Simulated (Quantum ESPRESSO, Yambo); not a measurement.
# Beyond one shot: MgF2 (1T monolayer), part 2 of 2

Wanted: G0W0 and self-consistent gaps of MgF2 (1T monolayer).

Quantum ESPRESSO 7.5 and Yambo 5.3.0; PBE and many-body steps on it, plane waves. Known limits of the many-body steps: not at the basis limit.

So far. Step 2 (Empty states on the mesh, 9×9×1 mesh, 65 bands): On this mesh the gap is 7.624 eV. Step 4 (G0W0): The gap on the mesh goes from 7.62 eV to 12.81 eV, a correction of +5.18 eV.

**5. evGW0, cycle 1**

This step: evGW0 on PBE, plane waves, norm-conserving pseudopotentials.

gw2.in reads:

```
HF_and_locXC
gw0
dyson
ppa
em1d
rim_cut
rim_w
RandQpts= 3000000
RandGvec= 100 RL
CUTGeo= "slab z"
RandGvecW= 9 RL
EXXRLvcs= 76 Ry
VXCRLvcs= 304 Ry
Chimod= "HARTREE"
% BndsRnXp
 1 | 65 |
%
NGsBlkXp= 8 Ry
% LongDrXp
 1 | 1 | 0 |
%
% GbndRnge
 1 | 65 |
%
DysSolver= "n"
ExtendOut
PPAPntXp= 27.21138 eV
% QPkrange
 1 | 12 | 7 | 17 |
%
GfnQPdb= "E < ./gw1/ndb.QP"
```

The run is started by

```bash
$ OMP_NUM_THREADS=1 mpirun -n 4 yambo -F gw2.in -J gw2,gw1_W -C gw2 > gw2.log
```

Log:

```text
 Yambo, version 5.3.0

 [02] CORE Variables Setup
 =========================

  [... cell, symmetries and grids as in the set-up ...]

  [02.05] Energies & Occupations
  ==============================

  [X] === General ===
  [X] Electronic Temperature                        :  0.000000  0.000000 [eV K]
  [X] Bosonic    Temperature                        :  0.000000  0.000000 [eV K]
  [X] Finite Temperature mode                       : no
  [X] El. density                                   :  0.20973E+24 [cm-3]
  [X] Fermi Level                                   : -6.480783 [eV]

  [X] === Gaps and Widths ===
  [X] Conduction Band Min                           :  7.624131 [eV]
  [X] Valence Band Max                              :  0.000000 [eV]
  [X] Filled Bands                                  :  12
  [X] Empty Bands                                   :   13   65
  [X] Direct Gap                                    :  7.849246 [eV]
  [X] Direct Gap localized at k                     :  1
  [X] Indirect Gap                                  :  7.624131 [eV]
  [X] Indirect Gap between kpts                     :   7   1
  [X] Last valence band width                       :  0.264435 [eV]
  [X] 1st conduction band width                     :  6.246490 [eV]

 [03] Transferred momenta grid and indexing
 ==========================================

 IBZ Q-points                                      :  12
 BZ  Q-points                                      :   81

 K/Q-points units:
 rlu = crystal or reduced units; cc = cartesian coordinates; iku = interal k-units

 Q [ 1]         [rlu]:  0.000000  0.000000  0.000000
 Q [ 2]         [rlu]:  0.21360E-16  0.11111       0.0000
 Q [ 3]         [rlu]:  0.42720E-16  0.22222       0.0000
[...]
[G+QP] Direct Gap                                 :  13.10885 [eV]
  [G+QP] Direct Gap localized at k                  :  1
  [G+QP] Indirect Gap                               :  12.80607 [eV]
  [G+QP] Indirect Gap between kpts                  :  3  1
  [G+QP] Last valence band width                    :  0.331011 [eV]
  [G+QP] 1st conduction band width                  :  7.178761 [eV]

  [coarse-grid] Minimum Bare Gap        [ev]:  7.624131
  [coarse-grid] Minimum Gap Correction  [ev]:  5.181937

  Eqp @ K [ 1]
  -85.35837 -45.29696 -45.24078 -45.24078 -24.22012 -23.21545  -2.42167  -1.09716
   -1.09774  -0.31797  -0.31848  -0.30278  12.80607  13.80390  13.35644  15.74829
   15.96602  18.99781  20.67808  24.10962  25.05087  25.55780  25.55780  25.98597
  Eqp @ K [ 2]
[...]
Eqp @ K [ 3]
[...]
Eqp @ K [ 8]
[...]
Eqp @ K [ 9]
[...]
-2.57029  -1.26168  -0.33086  -0.33101  19.98483  20.32714  20.32671  20.09069
   20.90982  21.17077  21.38084  21.68150  21.68150  22.66757  23.07187  23.17904

 [08] Dipoles
 ============

  [08.01] Setup: observables and procedures
  =========================================

 [09] Dynamic Dielectric Matrix (PPA)
 ====================================

  Sc/G bands                                       :    1   65
  Sc/G damping                                     :  0.100000 ev
  Sc bands terminator                              : no
  Sx RL components                                 :   8533

  QP @ state[ 1 ] K range                          :   1  12
  QP @ state[ 1 ] b range                          :   7  17
  GF energies kind                                 : Perdew, Burke & Ernzerhof(X)+Perdew, Burke & Ernzerhof(C)+ E < ./gw1/ndb.QP + @E Fit
  GF WF`s kind                                     : Perdew, Burke & Ernzerhof(X)+Perdew, Burke & Ernzerhof(C)
  Xs energies kind                                 : Perdew, Burke & Ernzerhof(X)+Perdew, Burke & Ernzerhof(C)
  Xs WF`s kind                                     : Perdew, Burke & Ernzerhof(X)+Perdew, Burke & Ernzerhof(C)

 [16] Game Over & Game summary
```

This step gave:

| Property | Result |
| --- | --- |
| quasiparticle gap on the mesh | 13.10 eV |
| gap of the density functional on the mesh | 7.624 eV |
| k of the valence top | 0, 0.2222, 0 |
| k of the conduction bottom | 0, 0, 0 |
| least direct quasiparticle gap on the computed points | 13.40 eV |
| Z at the valence top | 0.8477 |
| Z at the conduction bottom | 0.9465 |

Against G0W0 in Yambo (9×9×1 mesh, 65 bands, screening to 108.8 eV, Godby-Needs plasmon pole), the gap moves by +0.291 eV.

The program's own table gives 13.374 eV, which is too large where the input levels are shifted: this version takes Σc at the unshifted level E₀, yet steps from the shifted one. The value above is the Newton step from E₀, E₀ + Z(Σc + Σx − Vxc), rebuilt from the printed columns.

**6. evGW0, cycle 2**

The corrected levels of the last cycle go back in.

gw3.in, as its differences from gw2.in of step 5:

```diff
@@ -30,2 +30,2 @@
 %
-GfnQPdb= "E < ./gw1/ndb.QP"
+GfnQPdb= "E < ./gw2_fix/ndb.QP"
```

The run is started by

```bash
$ OMP_NUM_THREADS=1 mpirun -n 4 yambo -F gw3.in -J gw3,gw1_W -C gw3 > gw3.log
```

Log:

```text
 Yambo, version 5.3.0

 [02] CORE Variables Setup
 =========================

  [... cell, symmetries and grids as in the set-up ...]

  [02.05] Energies & Occupations
  ==============================

  [X] === General ===
  [X] Electronic Temperature                        :  0.000000  0.000000 [eV K]
  [X] Bosonic    Temperature                        :  0.000000  0.000000 [eV K]
  [X] Finite Temperature mode                       : no
  [X] El. density                                   :  0.20973E+24 [cm-3]
[...]
Sx RL components                                 :   8533

  QP @ state[ 1 ] K range                          :   1  12
  QP @ state[ 1 ] b range                          :   7  17
  GF energies kind                                 : Perdew, Burke & Ernzerhof(X)+Perdew, Burke & Ernzerhof(C)+ E < ./gw1/ndb.QP + @E Fit+ E < ./gw2_fix/
  GF WF`s kind                                     : Perdew, Burke & Ernzerhof(X)+Perdew, Burke & Ernzerhof(C)
  Xs energies kind                                 : Perdew, Burke & Ernzerhof(X)+Perdew, Burke & Ernzerhof(C)
  Xs WF`s kind                                     : Perdew, Burke & Ernzerhof(X)+Perdew, Burke & Ernzerhof(C)

 [16] Game Over & Game summary
```

Numbers from this step:

| Property | Result |
| --- | --- |
| quasiparticle gap on the mesh | 13.11 eV |
| gap of the density functional on the mesh | 7.624 eV |
| k of the valence top | 0, 0.2222, 0 |
| k of the conduction bottom | 0, 0, 0 |
| least direct quasiparticle gap on the computed points | 13.41 eV |

Against the cycle before, the gap moves by +0.013 eV.

The program's own table gives 13.399 eV, which is too large where the input levels are shifted: this version takes Σc at the unshifted level E₀, yet steps from the shifted one. The value above is the Newton step from E₀, E₀ + Z(Σc + Σx − Vxc), rebuilt from the printed columns.

**7. evGW0, cycle 3**

gw4.in, as its differences from gw3.in of step 6:

```diff
@@ -30,2 +30,2 @@
 %
-GfnQPdb= "E < ./gw2_fix/ndb.QP"
+GfnQPdb= "E < ./gw3_fix/ndb.QP"
```

The run is started by

```bash
$ OMP_NUM_THREADS=1 mpirun -n 4 yambo -F gw4.in -J gw4,gw1_W -C gw4 > gw4.log
```

Log:

```text
 Yambo, version 5.3.0

 [02] CORE Variables Setup
 =========================

  [... cell, symmetries and grids as in the set-up ...]

  [02.05] Energies & Occupations
  ==============================

  [X] === General ===
  [X] Electronic Temperature                        :  0.000000  0.000000 [eV K]
  [X] Bosonic    Temperature                        :  0.000000  0.000000 [eV K]
  [X] Finite Temperature mode                       : no
  [X] El. density                                   :  0.20973E+24 [cm-3]
[...]
Sx RL components                                 :   8533

  QP @ state[ 1 ] K range                          :   1  12
  QP @ state[ 1 ] b range                          :   7  17
  GF energies kind                                 : Perdew, Burke & Ernzerhof(X)+Perdew, Burke & Ernzerhof(C)+ E < ./gw1/ndb.QP + @E Fit+ E < ./gw2_fix/
  GF WF`s kind                                     : Perdew, Burke & Ernzerhof(X)+Perdew, Burke & Ernzerhof(C)
  Xs energies kind                                 : Perdew, Burke & Ernzerhof(X)+Perdew, Burke & Ernzerhof(C)
  Xs WF`s kind                                     : Perdew, Burke & Ernzerhof(X)+Perdew, Burke & Ernzerhof(C)

 [16] Game Over & Game summary
```

This step gave:

- quasiparticle gap on the mesh: 13.11 eV
- gap of the density functional on the mesh: 7.624 eV
- k of the valence top: 0, 0.2222, 0
- k of the conduction bottom: 0, 0, 0
- least direct quasiparticle gap on the computed points: 13.41 eV

Against the cycle before, the gap moves by +0.001 eV.

The program's own table gives 13.400 eV, which is too large where the input levels are shifted: this version takes Σc at the unshifted level E₀, yet steps from the shifted one. The value above is the Newton step from E₀, E₀ + Z(Σc + Σx − Vxc), rebuilt from the printed columns.

**8. The runs together**

```tsv
run	mesh	bands	screening cutoff (eV)	DFT gap (eV)	gap on the mesh (eV)	direct (eV)
G0W0	9×9×1	65	108.8	7.624	12.806	13.109
evGW0, cycle 1	9×9×1	65	108.8	7.624	13.097	13.401
evGW0, cycle 2	9×9×1	65	108.8	7.624	13.111	13.414
evGW0, cycle 3	9×9×1	65	108.8	7.624	13.111	13.415
```

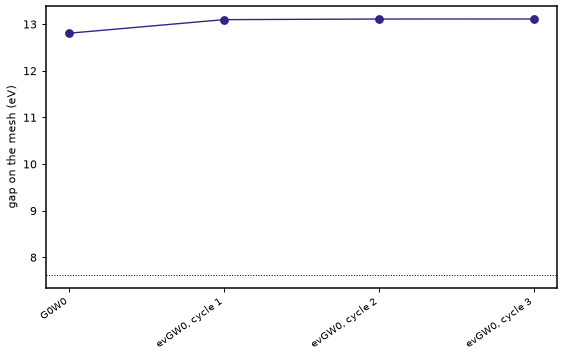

The gap through the cycles; the dotted line is the starting gap.

**9. What came out**

```yaml
g0w0: 12.806 eV
evgw0_cycle_1: 13.097 eV
evgw0_cycle_2: 13.111 eV
evgw0_cycle_3: 13.111 eV
known_limits: not at the basis limit
```

In words: evGW0 ends at 13.11 eV, +0.31 eV from G0W0, after 3 cycles; the last moved the gap by 0.001 eV. Bands and cutoff are finite, so the gap is not at the basis limit. The miss can reach some tenths of an eV and take either sign; the mesh is an error of its own.

[Paths, hosts, dates, memory and timing lines, banners, echoed tables and standing remarks are left out of the program output.]

[Logs are printed without paths, hosts, clocks, repeated set-up lines and the standing remarks that a program may print on its own settings, such as how far it seeks lower states.]

[Runs of the session that timed out or met a known fault of the program may be left out.]

[Hosts, paths, dates, database ids (printed as entryN), source tags and the programs' standing remarks are cut or masked in the printed files.]
